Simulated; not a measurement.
# The potential across La/Au(100)

A slab of La/Au(100) between vacuum on both sides (PBE, 6 × 6 k-points in the plane). The curve is the electrostatic potential energy of an electron, averaged over planes parallel to the surface; zero is the Fermi level.

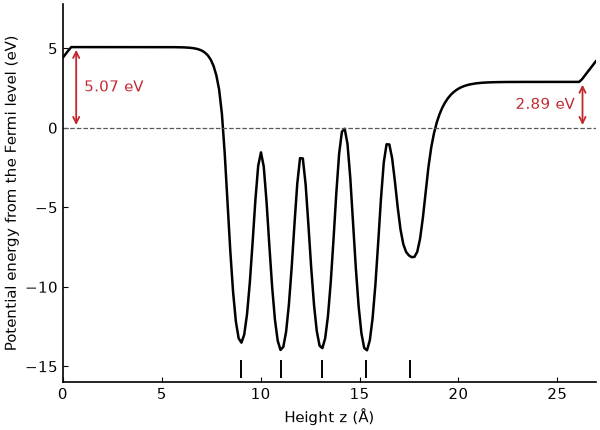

Away from the slab the potential is flat, and its height above the Fermi level is the work function: 2.89 eV on the upper face and 5.07 eV on the lower one. The difference of 2.18 eV is the step that the slab's dipole makes between its two sides. The kink at the cell's edge is the counter-step of the dipole correction. The ticks at the foot mark the five atomic layers, the adsorbate among them, 8.6 Å from the first to the last. There is one La atom to 16.6 Å² of surface. La sits on the upper face alone. The lower face is bare. Near the atoms the curve depends on how their cores are smoothed; only its flat parts count here. With so few layers the work function can still change by about a tenth of an eV as the slab grows.

Unless a measurement is named, the values are calculated.

The run (SCF, PBE, LaAu8, 18 atoms, k-mesh 6×6×1, cutoff 420 eV) took 79 s on 4 threads of Arm Neoverse V2, shared host.
